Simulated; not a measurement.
Run report: BCl3 (charge +1), single-point calculation

- system: BCl3, charge +1, multiplicity 2
- method: HF/def2-TZVP, UHF

The geometry was optimised with B3LYP/def2-SVP.

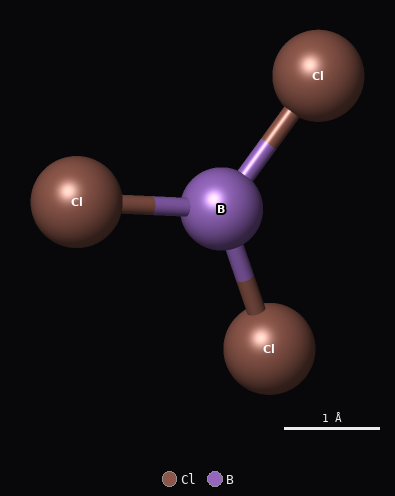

**Figure 1.** The input geometry (ball-and-stick view, seen at a tilt). Bond lengths as drawn: B–Cl 1.73 Å.

## Input file
```yaml
crystal:
  periodic: [false, false, false]
  atoms:
    - {symbol: Cl, position_ang: [-0.257485, 0.515578, 1.635651]}
    - {symbol: B, position_ang: [-0.000004, 0.000000, -0.000006]}
    - {symbol: Cl, position_ang: [0.940453, -1.420705, -0.323460]}
    - {symbol: Cl, position_ang: [-0.682973, 0.905117, -1.312175]}
basis:
  gaussian:
    orbitals: def2-TZVP
total_charge: 1
magnetization:
  spin_polarized: true
  initial_magnetization: 1
hamiltonian:
  xc: hf
```

Launched with:
```bash
dft run in.yaml --threads 1 --pin off --max-ram 3480MiB --events-out events.jsonl --progress --plain --runs-dir runs
```

## Log
```
Functional definition: HF
  name "HF"
  exchange = exact_x
  correlation = 0
1191 factors; their error is unknown
mean field evaluation 1: about -38174.0759 eV, gradient 1.1e1 eV
mean field evaluation 2: about -38174.8598 eV, gradient 4.5e0 eV
mean field evaluation 4: about -38175.0003 eV, gradient 5.8e-1 eV
mean field evaluation 8: about -38175.4717 eV, gradient 3.3e-1 eV
mean field evaluation 16: about -38174.5452 eV, gradient 1.1e1 eV
mean field evaluation 32: about -38175.7443 eV, gradient 5.6e-1 eV
mean field evaluation 64: about -38174.5290 eV, gradient 2.4e0 eV
mean field evaluation 96: about -38175.4566 eV, gradient 7.1e-6 eV
mean field evaluation 128: about -38175.5563 eV, gradient 7.8e-1 eV
mean field -38175.93231436 eV, -1402.9396359763 hartree, gradient 1.3e-5 eV, S^2 0.763188; 6 other end points of the search recorded, 0 dependent functions left out
reference -38175.93231436 eV, -1402.9396359763 hartree; 28, 27 occupied and 114, 115 virtual orbitals, 1191 factors
Total energy: -38175.93231436 eV, -1402.9396359763 hartree
```

## Results in brief

| quantity | value |
| --- | --- |
| outcome | converged |
| total energy | −1402.939636 hartree |
| basis functions | 142 |
| ⟨S²⟩ | 0.763 |
| SCF solution under orbital rotations | stable |
| hardware | 1 thread of Arm Neoverse V2, 112 GiB of memory available, shared host |
| wall time | 33 s |
| peak memory | 0.53 GiB |
